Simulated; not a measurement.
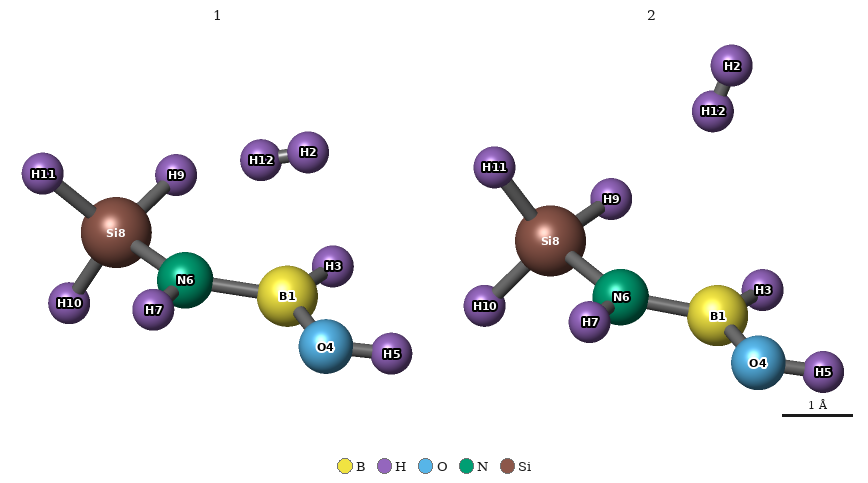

Two geometries of BSiNH8O, drawn at one scale. One is the start of a relaxation, the other its converged end. A ball-and-stick model, seen at a tilt.

Method: RHF/6-31G*. Settings: no spin polarisation; force threshold 0.03 eV/Å; at most 50 steps.

Which geometry has the lower energy?

Structure 2 is the relaxed one. The run was meant to prepare an end point of a later path (reaction) calculation, from a guessed geometry; whether the relaxed structure still is that end point isn't judged here. The atom that moves furthest after the best rigid fit is H2 (1.49 Å). By element the largest moves are H 1.49 Å, B 0.36 Å, O 0.31 Å, N 0.31 Å, Si 0.16 Å. Among the contacts that change: B1–N6 1.481 → 1.415 Å, H2–H12 0.701 → 0.730 Å, B1–O4 1.354 → 1.361 Å, N6–Si8 1.732 → 1.736 Å. The energy falls by 9.67 kcal/mol in 21 accepted moves (22 points after the start). Largest force component: 2 eV/Å at the start, 0.016 eV/Å at the end. The line search rejected the trial step at point 11 of the run, counted from 0. The forces were under the threshold at step 15 (counted from 0), but the run went on from there.

Limits of the set-up: the start holds two separate molecules, 2.2 Å apart at their closest, whose relative position is a soft coordinate and is computed without a dispersion correction; Hartree-Fock leaves out electron correlation.

Cost: the run behind this (12 atoms in its input) needed 35 s (wall time) on one thread of Arm Neoverse V2, with a peak memory of 0.14 GiB. The command was `dft run input.yaml --threads 1 --pin off --max-ram 2048MiB --backend cpu --events-out ev --progress --plain --runs-dir out`. The host was shared, so the time is rough. The program was a development build.
